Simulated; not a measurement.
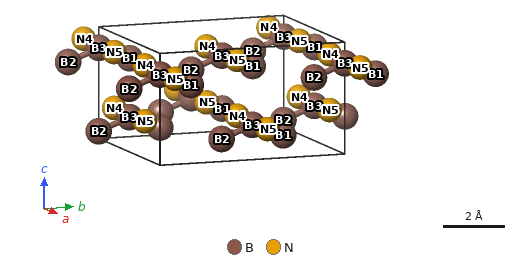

Starting structure of solid B3N2 (built on the random type) (coarse preliminary run). A ball-and-stick model of the conventional cell (4 times the calculation's cell), seen slightly off an axis. Lengths and directions refer to the drawn axes.

Case: random cell with space group Fmm2 (No. 42).

All numbers below come from an electronic-structure code, DFT PBE, scalar-relativistic, plane waves, PAW.

The input:
```yaml
crystal:
  lattice:
    - [0.0, 3.2451294208, 1.8649369126]
    - [2.8733268673, 0.0, 1.8649369126]
    - [2.8733268673, 3.2451294208, 0.0]
  atoms:
    - { symbol: B, position: [0.1320822291, 0.4654155625, 0.5345844375] }
    - { symbol: B, position: [0.4654155625, 0.1320822291, 0.8679177709] }
    - { symbol: B, position: [0.1888028599, 0.1888028599, 0.8111971401] }
    - { symbol: "N", position: [0.4166666667, 0.9166666667, 0.5833333333] }
    - { symbol: "N", position: [0.9166666667, 0.4166666667, 0.0833333333] }
basis:
  ecutwfc: 420
kpoints:
  mp_grid: { grid: [6, 6, 6] }
hamiltonian:
  xc: pbe
scf:
  occupations: { method: gaussian, width: 0.1 }
  lower_state_search: "off"
output:
  forces: true
  stress: true
  eigenvalues: true
relax:
  adjacent_minimum: "off"
  f_tol: 0.04
  max_steps: 70
  cell: { stress_tol: 0.4 }
```

Launched with:
```bash
dft run input.yaml --threads 1 --pin off --max-ram 2560MiB --backend cpu --events-out ev --progress --plain --runs-dir out
```

**What does the optimiser find from here?**

The largest moves relative to the cell, 0.49 Å, are those of B1 and B2. B1 goes along [0 1 −1]. By element the largest moves are B 0.49 Å, N 0.39 Å. The volume changes by +35.6 %, with a 5.747 → 7.088 Å (+23.3 %), b 6.490 → 8.669 Å (+33.6 %), c 3.730 → 3.070 Å (−17.7 %). Among the contacts that change: B1–B2 2.163 → 3.823 Å, B1–B3 1.157 → 1.970 Å, B1–N4 1.865 → 2.487 Å, B1–B2 (another image) 2.156 → 1.618 Å. New near contacts form: B1–B2 (2.16 → 1.62 Å). Bond angles that change, for instance: B1–B3–B2 138.5° → 152.1°, N4–B3–N5 173.4° → 160.8°. The space group stays Fmm2 (No. 42). Over 21 accepted moves (27 points after the start) the energy falls by 14.027 eV per cell of the calculation. The largest force component goes from 28 to 0.018 eV/Å. The pressure goes from 118.46 to 0.13 GPa. The line search rejected the trial steps at points 9, 13, 16 of the run, counted from 0. At 3 points the geometry stayed and the basis and grid were re-selected for the new cell (energy shift of 0.430 eV per cell of the calculation at most each time).

Final geometry:

```
CELL_PARAMETERS angstrom
0.00000 4.33446 1.53495
3.54423 0.00000 1.53495
3.54423 4.33446 0.00000
ATOMIC_POSITIONS crystal
B 0.12777 0.56871 0.43129
B 0.56871 0.12777 0.87223
B 0.19335 0.19335 0.80665
N 0.31526 0.91455 0.68474
N 0.91455 0.31526 0.08545
```

The end point in the same view:

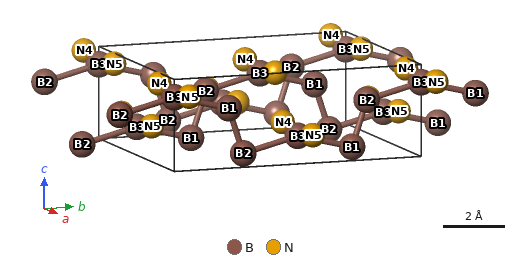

Cost: the PBE cell relaxation behind this (5 atoms in its input) took 92 s (wall time) on one thread of Arm Neoverse V1, with a peak memory of 0.34 GiB. The host was shared with other jobs. The program was a development build.
